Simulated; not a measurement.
# N_C in C: formation energy and charge states

N on a C site (N_C) in C (Fd3̄m), in a supercell of 216 atoms. The energies are HSE06 results of an electronic-structure code. Formation energies are given with chemical potentials of the pure elements. The solid line is the lowest formation energy, dotted lines continue each charge state, and the slope is the charge.

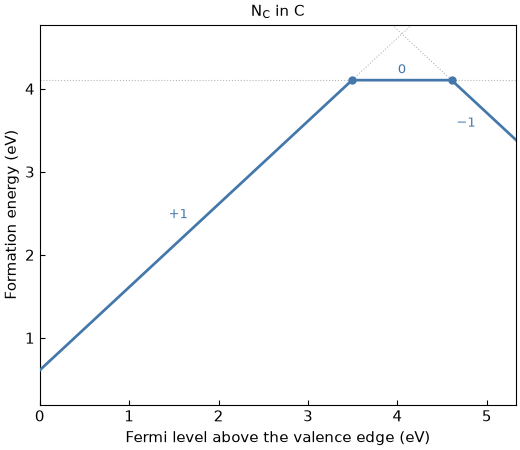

As the Fermi level rises through the gap, the lowest state goes +1 → 0 → −1. The transition levels are ε(+1/0) = 3.49 eV and ε(0/−1) = 4.61 eV, counted from the valence edge.

Charge states from +1 to −1 were run. Charged states carry corrections for the periodic images and the potential's zero, of up to 0.32 eV. The gap is 5.32 eV in HSE06. The chemical potential of N is that of the pure element; where a compound with the host's elements holds it more firmly, the true limit is lower, which raises all these energies alike and leaves the levels alone.

Unless a measurement is named, the values are calculated.

Wall times in the study that this comes from, which may hold more runs than are used here, on shared hosts:

| run | level | formula | atoms | charge | k-mesh | cutoff | hardware | runs | wall time |
| --- | --- | --- | --- | --- | --- | --- | --- | --- | --- |
| cell relaxation | HSE06 | C | 2 | 0 | 10×10×10 | 420 eV | 1 × NVIDIA GB200 (shared by up to 2 runs) with 32 threads of Arm Neoverse V2 | 1 | 17 s |
| relaxation of atoms, from a saved state | HSE06 | C215N | 216 | -1 | 1×1×1 | 420 eV | 1 × NVIDIA GB200 (shared by up to 2 runs) with 32 threads of Arm Neoverse V2 | 1 | 24 s |
| relaxation of atoms, from a saved state | HSE06, spin-polarised | C215N | 216 | 0 | 1×1×1 | 420 eV | 1 × NVIDIA GB200 (shared by up to 2 runs) with 32 threads of Arm Neoverse V2 | 1 | 28 s |
| relaxation of atoms, from a saved state | HSE06 | C215N | 216 | +1 | 1×1×1 | 420 eV | 1 × NVIDIA GB200 (shared by up to 2 runs) with 32 threads of Arm Neoverse V2 | 1 | 20 s |
| SCF, from a saved state | HSE06 | C215N | 216 | -1 | 1×1×1 | 420 eV | 1 × NVIDIA GB200 (shared by up to 2 runs) with 32 threads of Arm Neoverse V2 | 2 | 7.9 to 16 s each |
| SCF and fields at the nuclei, from a saved state | HSE06, spin-polarised | C215N | 216 | 0 | 1×1×1 | 420 eV | 1 × NVIDIA GB200 (shared by up to 2 runs) with 32 threads of Arm Neoverse V2 | 1 | 20 s |
| SCF, from a saved state | HSE06 | C215N | 216 | +1 | 1×1×1 | 420 eV | 1 × NVIDIA GB200 (shared by up to 2 runs) with 32 threads of Arm Neoverse V2 | 2 | 11 to 14 s each |
| SCF and bands | HSE06 | C | 8 | 0 | 3×3×3 | 420 eV | 1 × NVIDIA GB200 (shared by up to 2 runs) with 32 threads of Arm Neoverse V2 | 2 | 10 s to 2.2 min each |
| SCF, from a saved state | HSE06, spin-polarised | C215N | 216 | 0 | 1×1×1 | 420 eV | 1 × NVIDIA GB200 (shared by up to 2 runs) with 32 threads of Arm Neoverse V2 | 1 | 28 s |
| place-levels (post-processing) | HSE06 | C215N | 216 | 0 | – | – | 32 threads of Arm Neoverse V2 | 1 | 0.37 s |

Each time is that of one step. Some steps read the files of earlier runs, which need not all be listed here.
